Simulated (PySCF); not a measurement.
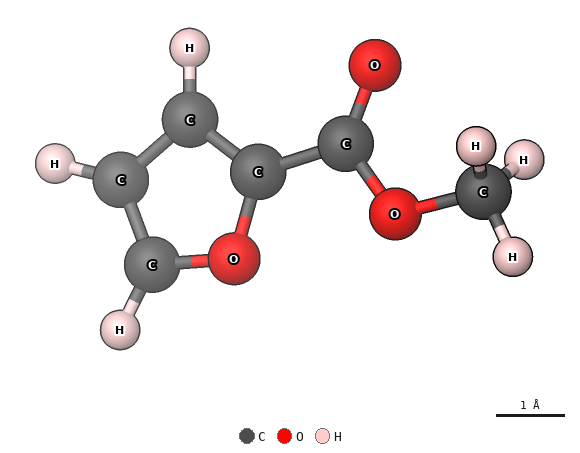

This is the input geometry for a relaxation of C$_{6}$H$_{6}$O$_{3}$. The picture is a ball-and-stick view, seen at a tilt.

The start comes from GFN2-xTB. Its atoms were then displaced at random by about 0.01 Å.

Theory: PySCF 2.14.0, density-fitted response routines, PBE0-D3(BJ)/def2-TZVP geometry optimisation, gas phase.

```xyz
15

C     2.9949   -0.0075   -0.5505
O     1.5593    0.1313   -0.6713
C     0.8396   -0.1921    0.4139
O     1.3865   -0.5617    1.4555
C    -0.5841   -0.0437    0.1996
C    -1.6226   -0.2671    1.0797
C    -2.7885    0.0294    0.3755
C    -2.3788    0.4321   -0.8734
O    -1.0679    0.3936   -0.9576
H     3.2498   -1.0142   -0.3108
H     3.3390    0.6661    0.2474
H     3.3870    0.3162   -1.5111
H    -1.5552   -0.6055    2.0817
H    -3.8205   -0.0304    0.7427
H    -2.9537    0.7360   -1.7285
```

Predict the outcome.

Answer. The largest move after the best rigid fit is that of H13, 0.065 Å. By element the largest moves are H 0.065 Å, O 0.044 Å, C 0.032 Å. Some distances before and after: C8–O9 1.314 → 1.342 Å, C3–O4 1.233 → 1.205 Å, C5–O9 1.328 → 1.356 Å, C1–H10 1.066 → 1.091 Å. Bond angles that change, for instance: O9–C8–H15 119.4° → 116.0°, O4–C3–C5 126.3° → 123.1°, O2–C3–O4 121.2° → 124.4°. After 10 geometry steps the energy has fallen by 3.63 kcal/mol.

History of the run:

```
step  E − E(0), kcal/mol
   0                0.00
   1               -2.40
   2               -2.25
   3               -3.31
   4               -3.43
   5               -3.59
   6               -3.57
   7               -3.62
   8               -3.62
   9               -3.63
  10               -3.63
```

Final geometry:

```xyz
15

C     2.9694    0.0097   -0.5413
O     1.5586    0.1369   -0.6795
C     0.8568   -0.1855    0.4099
O     1.3430   -0.5583    1.4477
C    -0.5823   -0.0394    0.2121
C    -1.6059   -0.2781    1.0771
C    -2.7977    0.0304    0.3737
C    -2.4043    0.4319   -0.8635
O    -1.0672    0.3949   -0.9774
H     3.2391   -1.0132   -0.2757
H     3.3412    0.6829    0.2324
H     3.3859    0.2758   -1.5099
H    -1.4966   -0.6313    2.0894
H    -3.8114   -0.0358    0.7339
H    -2.9439    0.7619   -1.7361
```

The end point in the same view:

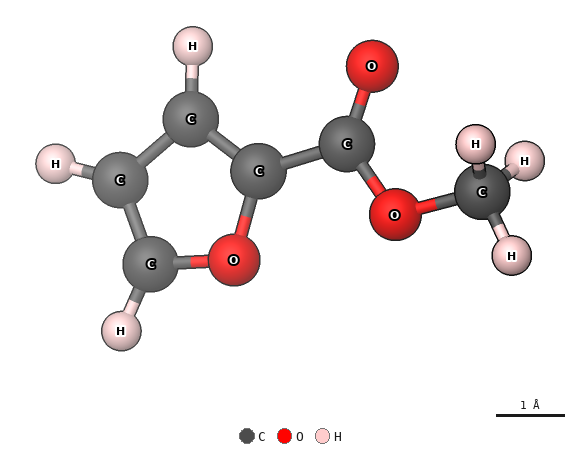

Time and hardware: the PBE0-D3(BJ)/def2-TZVP geometry optimisation behind this (15 atoms in its input) took 19 min (wall time) on 2 threads of Intel Xeon at 2.5 GHz, with a peak memory of 1.9 GiB. The host was shared with other jobs, which can slow a run.
